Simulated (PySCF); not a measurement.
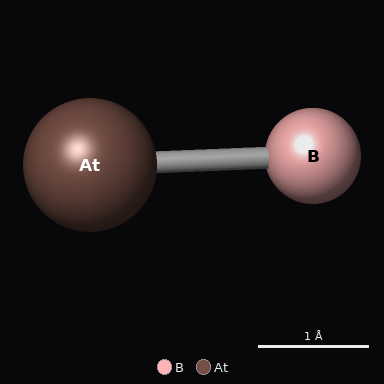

A diatomic species, drawn at its M06/def2-SVPD (UKS) bond length. Charge +1, doublet. Singly occupied orbitals: σ↑. Program: PySCF 2.14.0; B def2-SVPD, At def2-SVPD with ECP60; scalar-relativistic core potentials.

Give the equilibrium distance, the harmonic wavenumber and the dissociation energy to ground-configuration atoms with B2PLYP/def2-SVPD (UKS); CCSD/def2-SVPD (UHF); M06-2X/def2-SVPD (UKS); M06/def2-SVPD (UKS); MP2/def2-SVPD (UHF); SCS-MP2/def2-SVPD (UHF).

The species is BAt⁺.

```csv
level,r_e (Å),ω_e (cm⁻¹),D_e (eV)
B2PLYP/def2-SVPD (UKS),2.067,729,2.95
CCSD/def2-SVPD (UHF),2.069,710,2.23
M06-2X/def2-SVPD (UKS),2.051,727,2.44
M06/def2-SVPD (UKS),2.069,711,3.12
MP2/def2-SVPD (UHF),2.047,794,2.81
SCS-MP2/def2-SVPD (UHF),2.056,769,2.52
```
